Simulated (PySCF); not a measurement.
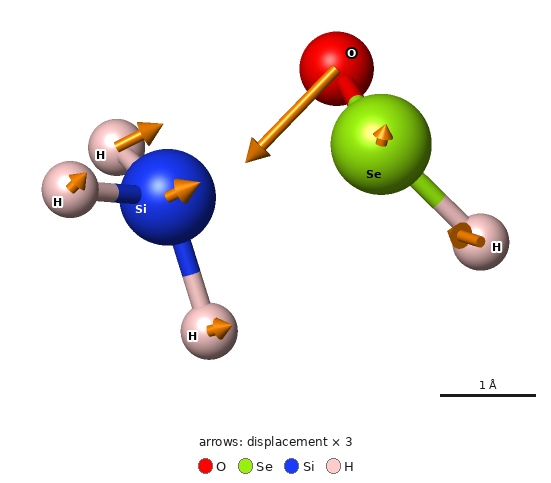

This is a relaxation of SiH4SeO. The starting structure is drawn; orange arrows show the displacements, magnified 3 times. The two geometries are superimposed by the best rigid fit.

Style: ball-and-stick. Shown at a tilt.

Computed with RKS PBE-D4/def2-SVP, density fitting in PySCF. 

### Which element moves most?

Oxygen: up to 0.46 Å, against 0.19 Å for hydrogen.

### What happened in the run?

The largest move after the best rigid fit is that of the O atom, 0.46 Å. Largest moves by element: O 0.46 Å, H 0.19 Å, Si 0.14 Å, Se 0.08 Å. Among the contacts that change: O–Si 2.284 → 1.703 Å, Se–Si 3.082 → 3.000 Å, O–Se 1.817 → 1.845 Å, H–Si 1.483 → 1.505 Å. New bonds form, among them: O–Si (2.28 → 1.70 Å). Bond angles that change, for instance: O–Se–H 106.1° → 96.4°. After 13 geometry steps the energy has fallen by 1.806 eV.

Cost: a run of the PySCF calculation behind this (7 atoms in its input) needed 81 s (wall time) on 2 threads of virtual AMD Turin. The host was shared with other jobs, which can slow a run.
